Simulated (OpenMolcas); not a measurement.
**triplet H3NO, step by step**

Wanted: the energy (UHF/STO-3G), then a single-point energy (CASSCF(2,2)/STO-3G), then a single-point energy (CASPT2(2,2)/STO-3G), then a single-point energy (NEVPT2(2,2)/STO-3G), then a single-point energy (MRCI(2,2)/STO-3G) of triplet H3NO. 

Program for the calculation: OpenMolcas 26.06.

### 1 The molecule

H3NO: 5 atoms, total charge 0, spin state triplet. As SMILES of the parent species, `NO`. The coordinates come from a GFN2-xTB relaxation. This is one conformer, not always the lowest. That shape belongs to the parent species and isn't relaxed for this state.

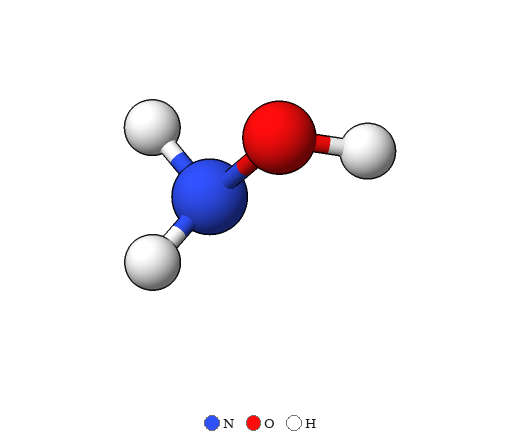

The structure, seen from a chosen angle (nitrogen blue, oxygen red, hydrogen white).

### 2 The energy at UHF/STO-3G (run 1)

Contents of step1.inp:

```
&gateway
 baslib = $CurrDir
 coord
 5
 angstrom
 N       -0.178910      -0.366440      -0.312920
 O        0.371730       0.674250       0.501760
 H       -0.161770      -1.206140       0.265260
 H       -1.156690      -0.114310      -0.454620
 H        1.125640       1.012630       0.000530
 basis = STO-3G
 group = NoSym

&seward

&scf
 uhf
 spin = 3
 scramble = 0.25
 prorbitals = 1 1
```

The basis set STO-3G is read from a file made from the Basis Set Exchange's data (not shown).

Command:

```sh
export MOLCAS_MEM=1860
pymolcas step1.inp > step1.log
```

The log of the run:

```text
--- Start Module: gateway ---
[...]
--- Stop Module: gateway /rc=_RC_ALL_IS_WELL_ ---
--- Start Module: seward ---
[...]
      Basis functions           13
--- Stop Module: seward /rc=_RC_ALL_IS_WELL_ ---
--- Start Module: scf ---
[...]
       Convergence after  20 Iterations
[...]
::    Total SCF energy                               -128.9539664593
[...]
      Total spin, S                                     1.0040291724
[...]
      Total electronic charge=   18.000000
      Total            charge=   -0.000000
[...]
      Dipole Moment (debye):
      Origin of the operator (angstrom)=    0.0983    0.1618    0.1046
                   X= -8.3321E-01               Y= -1.2770E+00               Z= -7.4797E-01           Total=  1.6983E+00
      Quadrupole Moment (debye*angstrom):
[...]
--- Stop Module: scf /rc=_RC_ALL_IS_WELL_ ---
[...]
```

Run time: 1.7 s. Hardware: 1 thread of Arm Neoverse V2, shared host; peak memory 0.37 GiB.

### 3 The energy at CASSCF(2,2)/STO-3G (run 2)

Contents of step2.input:

```
* H3NO CASSCF
&gateway
baslib
$CurrDir
coord
5
angstrom
N       -0.178910      -0.366440      -0.312920
O        0.371730       0.674250       0.501760
H       -0.161770      -1.206140       0.265260
H       -1.156690      -0.114310      -0.454620
H        1.125640       1.012630       0.000530
basis
STO-3G
group
NoSym
&seward
&rasscf
fileorb
$CurrDir/step1.UnaOrb
spin
3
nactel
2 0 0
inactive
8
ras2
2
orblisting
Nothing
```

The basis set STO-3G is read from a file made from the Basis Set Exchange's data (not shown).

Command:

```sh
export MOLCAS_MEM=1860
pymolcas step2.input > step2.log
```

The log of the run:

```text
--- Start Module: gateway ---
[...]
--- Stop Module: gateway /rc=_RC_ALL_IS_WELL_ ---
--- Start Module: seward ---
[...]
      Basis functions           13
--- Stop Module: seward /rc=_RC_ALL_IS_WELL_ ---
--- Start Module: rasscf ---
[...]
      Number of active orbitals                  2
[...]
      Spin quantum number                      1.0
[...]
      Active orbitals                            2
[...]
      Number of CSFs                             1
[...]
      Number of root(s) required                 1
[...]
      Convergence after  9 iterations
[...]
      printout of CI-coefficients larger than  0.05 for root  1
      energy=    -128.950880
      conf/sym  11     Coeff  Weight
             1  uu   1.00000 1.00000
      Natural orbitals and occupation numbers for root  1
      sym 1:   1.000000   1.000000
      ************************************************************************************************************************
      *                                                    Final results                                                     *
[...]
::    RASSCF root number  1 Total energy:   -128.95087998
[...]
      Total electronic charge=   18.000000
      Total            charge=   -0.000000
[...]
      Dipole Moment (debye):
      Origin of the operator (angstrom)=    0.0983    0.1618    0.1046
                   X= -8.2429E-01               Y= -1.2576E+00               Z= -7.3107E-01           Total=  1.6720E+00
      Quadrupole Moment (debye*angstrom):
[...]
--- Stop Module: rasscf /rc=_RC_ALL_IS_WELL_ ---
[...]
```

Wall time 1.6 s (1 thread of Arm Neoverse V2, shared host); peak memory 0.37 GiB.

### 4 The energy at CASPT2(2,2)/STO-3G (run 3)

Contents of step3.input:

```
&GATEWAY
  BASLIB=$CurrDir
  COORD
  5
  angstrom
  N       -0.178910      -0.366440      -0.312920
  O        0.371730       0.674250       0.501760
  H       -0.161770      -1.206140       0.265260
  H       -1.156690      -0.114310      -0.454620
  H        1.125640       1.012630       0.000530
  BASIS=STO-3G
  GROUP=NoSym

&SEWARD

&RASSCF
  FILEORB=$CurrDir/step2.RasOrb
  SPIN=3
  NACTEL=2 0 0
  INACTIVE=8
  RAS2=2
  ORBLISTING=Nothing

&CASPT2
  IMAGINARY=0.1
  FROZEN=2
```

The basis set STO-3G is read from a file made from the Basis Set Exchange's data (not shown).

Command:

```sh
export MOLCAS_MEM=1860
pymolcas step3.input > step3.log
```

The log of the run:

```text
--- Start Module: gateway ---
[...]
--- Stop Module: gateway /rc=_RC_ALL_IS_WELL_ ---
[...]
      Basis functions           13
[...]
--- Start Module: rasscf ---
[...]
      Number of active orbitals                  2
[...]
      Spin quantum number                      1.0
[...]
      Active orbitals                            2
[...]
      Number of CSFs                             1
[...]
      Number of root(s) required                 1
[...]
      Convergence after  4 iterations
[...]
      printout of CI-coefficients larger than  0.05 for root  1
      energy=    -128.950880
      conf/sym  11     Coeff  Weight
             1  uu   1.00000 1.00000
      Natural orbitals and occupation numbers for root  1
      sym 1:   1.000000   1.000000
      ************************************************************************************************************************
      *                                                    Final results                                                     *
[...]
::    RASSCF root number  1 Total energy:   -128.95087998
[...]
      Total electronic charge=   18.000000
      Total            charge=   -0.000000
[...]
      Dipole Moment (debye):
      Origin of the operator (angstrom)=    0.0983    0.1618    0.1046
                   X= -8.2429E-01               Y= -1.2577E+00               Z= -7.3124E-01           Total=  1.6721E+00
      Quadrupole Moment (debye*angstrom):
[...]
--- Stop Module: rasscf /rc=_RC_ALL_IS_WELL_ ---
--- Start Module: caspt2 ---
[...]
 ###    WARNING: User changed nr of frozen orbitals.                         ###
 ###############################################################################
[...]
      E2 (Variational):          -0.0649840205
      Total energy:            -129.0158640012
[...]
      Reference weight:           0.97287
[...]
::    CASPT2 Root  1     Total energy:   -129.01586400
[...]
--- Stop Module: caspt2 /rc=_RC_ALL_IS_WELL_ ---
[...]
```

Run time: 1.6 s. Hardware: 1 thread of Arm Neoverse V2, shared host; peak memory 0.37 GiB.

### 5 The energy at NEVPT2(2,2)/STO-3G (run 4)

Contents of step4.inp:

```
* H3NO NEVPT2

&GATEWAY
 BasLib = $CurrDir
 Coord
 5
 angstrom
 N       -0.178910      -0.366440      -0.312920
 O        0.371730       0.674250       0.501760
 H       -0.161770      -1.206140       0.265260
 H       -1.156690      -0.114310      -0.454620
 H        1.125640       1.012630       0.000530
 Basis = STO-3G
 Group = NoSym

&SEWARD

&RASSCF
 FileOrb = $CurrDir/step2.RasOrb
 Spin = 3
 Nactel = 2 0 0
 Inactive = 8
 Ras2 = 2
 OrbListing = Nothing

&CASPT2
 SC-NEVPT2
 Frozen = 2
```

The basis set STO-3G is read from a file made from the Basis Set Exchange's data (not shown).

Command:

```sh
export MOLCAS_MEM=1860
pymolcas step4.inp > step4.log
```

The log of the run:

```text
--- Start Module: gateway ---

                                              &GATEWAY

                       available to each process: 1.9 GB of memory, 1 thread

 Basis Set     1 Label: N.STO-3G
 Basis set is read from library:.
 basistype.tbl is not found

 Basis Set     2 Label: O.STO-3G
 Basis set is read from library:.
 basistype.tbl is not found

 Basis Set     3 Label: H.STO-3G
 Basis set is read from library:.
 basistype.tbl is not found

++    Symmetry information:
      ---------------------

                    Character Table for C1

                             E
                    a        1  x, y, xy, Rz, z, xz, Ry, yz, Rx, I
--

++    Basis set information:
      ----------------------

      Basis set label: N.STO-3G.........

      Electronic valence basis set:
      ------------------
      Associated Effective Charge   7.000000 au
      Associated Actual Charge      7.000000 au
      Nuclear Model: Point charge

      Shell  nPrim  nBasis  Cartesian Spherical Contaminant
         s       6       2        X
[... 131 lines left out ...]
      Nuclear repulsion energy =   39.30194403
[... 76 lines left out ...]
      Convergence after  4 iterations
[... 10 lines left out ...]
      printout of CI-coefficients larger than  0.05 for root  1
[... 1 line left out ...]
      conf/sym  11     Coeff  Weight
[... 6 lines left out ...]
      *                                                    Final results                                                     *
[... 6 lines left out ...]
      RASSCF energy for state  1                   -128.95087998
[... 12 lines left out ...]
::    RASSCF root number  1 Total energy:   -128.95087998
[... 29 lines left out ...]
      Dipole Moment (debye):
[... 28 lines left out ...]
      Spin density orbitals for root   1 are written to the SPDORB.1 file
[... 56 lines left out ...]
      Imaginary shift                            0.00
[... 11 lines left out ...]
++ NEVPT2 computation for group   1

********************************************************************************
 Multi-State initialization phase begins for group   1
--------------------------------------------------------------------------------
********************************************************************************
 Compute H0 matrices for state    1
--------------------------------------------------------------------------------
--------------------------------------------------------------------------------
 H0 matrices have been computed.

********************************************************************************
  NEVPT2 EQUATION SOLUTION
--------------------------------------------------------------------------------
 ###############################################################################
 ###    Location: AixRd                                                      ###
 ###    File: LUCIEX                                                         ###
 ###    Premature abort while reading buffer from disk                       ###
 ###    End of file reached                                                  ###
 ###############################################################################

--- Stop Module: caspt2 /rc=-6 ---

.########################.
.# Non-zero return code #.
.########################.

    Timing: Wall=1.43 User=1.04 System=0.38
```

It took 1.6 s on 1 thread of Arm Neoverse V2, shared host; peak memory 0.37 GiB.

The job broke off with an error.

### 6 The energy at MRCI(2,2)/STO-3G (run 5)

Contents of step5.inp:

```
* H3NO MRCI
>>> EXPORT MOLCAS_PRINT=2
&GATEWAY
BasLib=$CurrDir
Coord
5
angstrom
N       -0.178910      -0.366440      -0.312920
O        0.371730       0.674250       0.501760
H       -0.161770      -1.206140       0.265260
H       -1.156690      -0.114310      -0.454620
H        1.125640       1.012630       0.000530
Basis=STO-3G
Group=NoSym
&SEWARD
&RASSCF
FileOrb=$CurrDir/step2.RasOrb
Spin=3
Nactel=2 0 0
Inactive=8
Ras2=2
OrbListing=Nothing
&MOTRA
LumOrb
Frozen=2
&GUGA
Electrons=14
Spin=3
Inactive=6
Active=2
CIAll=1
&MRCI
SDCI
```

The basis set STO-3G is read from a file made from the Basis Set Exchange's data (not shown).

Command:

```sh
export MOLCAS_MEM=1860
pymolcas step5.inp > step5.log
```

The log of the run:

```text
--- Start Module: gateway ---
[...]
--- Stop Module: gateway /rc=_RC_ALL_IS_WELL_ ---
[...]
      Basis functions           13
[...]
      Number of active orbitals                  2
[...]
      Spin quantum number                      1.0
[...]
      Active orbitals                            2
[...]
      Number of CSFs                             1
[...]
      Number of root(s) required                 1
[...]
      Convergence after  4 iterations
[...]
      printout of CI-coefficients larger than  0.05 for root  1
      energy=    -128.950880
      conf/sym  11     Coeff  Weight
             1  uu   1.00000 1.00000
      Natural orbitals and occupation numbers for root  1
      sym 1:   1.000000   1.000000
      ************************************************************************************************************************
      *                                                    Final results                                                     *
[...]
::    RASSCF root number  1 Total energy:   -128.95087998
[...]
      Dipole Moment (debye):
      Origin of the operator (angstrom)=    0.0983    0.1618    0.1046
                   X= -8.2429E-01               Y= -1.2577E+00               Z= -7.3124E-01           Total=  1.6721E+00
      Quadrupole Moment (debye*angstrom):
[...]
      *** WARNING: Default frozen orbitals is overwritten by user input.
      *** Default values:   2
[...]
--- Start Module: guga ---
[...]
--- Stop Module: guga /rc=_RC_ALL_IS_WELL_ ---
--- Start Module: mrci ---
[...]
       (But an ACPF correction will be computed)
       USE THE DEFAULT ACPF G-VALUE GFAC=  0.14285714285714285
[...]
                      CI ENERGY:  -129.03993561
[...]
                ACPF CORRECTION:    -0.00462694
[...]
      Total electronic charge=   18.000000
      Total            charge=   -0.000000
[...]
     ACPF CORRECTION:     -0.00462694
[...]
  CI State   1     Total energy:   -129.03993561     QDav:     -0.00544525     QACPF:     -0.00462694
[...]
--- Stop Module: mrci /rc=_RC_ALL_IS_WELL_ ---
[...]
```

Wall time 1.7 s (1 thread of Arm Neoverse V2, shared host); peak memory 0.37 GiB.

### 7 Summary of results

| quantity | value |
| --- | --- |
| run 1, UHF/STO-3G: total energy | -128.95397 Eh |
| run 1, UHF/STO-3G: dipole moment | 1.70 D |
| run 1, UHF/STO-3G: HOMO energy (highest over α and β) | -0.88 eV |
| run 1, UHF/STO-3G: LUMO energy (lowest over α and β) | 6.42 eV |
| run 1, UHF/STO-3G: ⟨S²⟩ | 2.012 |
| run 2, CASSCF(2,2)/STO-3G: total energy | -128.95088 Eh |
| run 2, CASSCF(2,2)/STO-3G: dipole moment (CASSCF density) | 1.67 D |
| run 3, CASPT2(2,2)/STO-3G: total energy | -129.01586 Eh |
| run 3, CASPT2(2,2)/STO-3G: dipole moment (CASSCF density) | 1.67 D |
| run 5, MRCI(2,2)/STO-3G: total energy | -129.03994 Eh |
| run 5, MRCI(2,2)/STO-3G: dipole moment (CASSCF density) | 1.67 D |
| run 4, NEVPT2(2,2)/STO-3G | no result (crashed) |

**Reading.** Mulliken charges (run 1, UHF/STO-3G) run from -0.27 on O2 to +0.17 on H3. Mulliken charges (run 5, MRCI(2,2)/STO-3G) of the CASSCF density run from -0.27 on O2 to +0.17 on H3. 1 of the 5 runs gave no usable result.
